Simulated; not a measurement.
# Honeycomb SiGe bilayer, like faces together: how its atoms lie

Honeycomb SiGe bilayer, like faces together; a = 3.907 Å in the plane. Cell and atoms were relaxed with PBE with D3(BJ) dispersion.

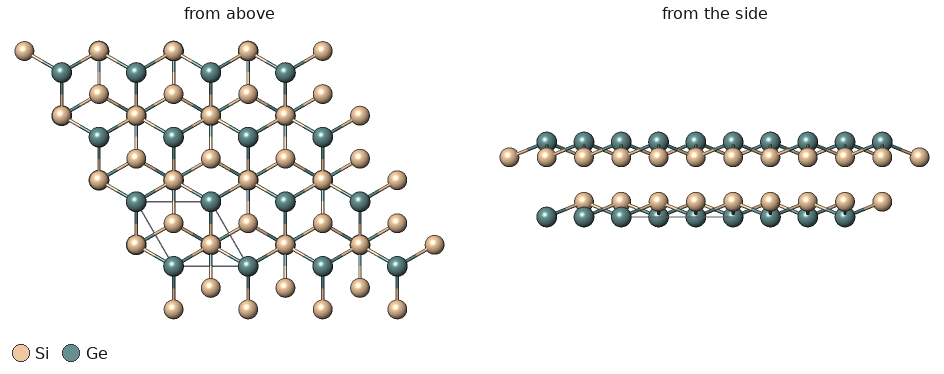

Two layers lie on one another. The gap between them, from the highest nuclei of one to the lowest of the next, measures 2.33 Å, and no bonds cross it. The closest atoms on its two sides are 3.13 Å apart. Around each Si lie three Ge, 2.39 Å away. Each Ge has three Si neighbours, 2.39 Å away.

Run time: 4.7 min on 2 threads of Arm Neoverse N1, overloaded host (cell relaxation, PBE-D3(BJ), SiGe, 4 atoms, k-mesh 12×12×1, cutoff 420 eV).
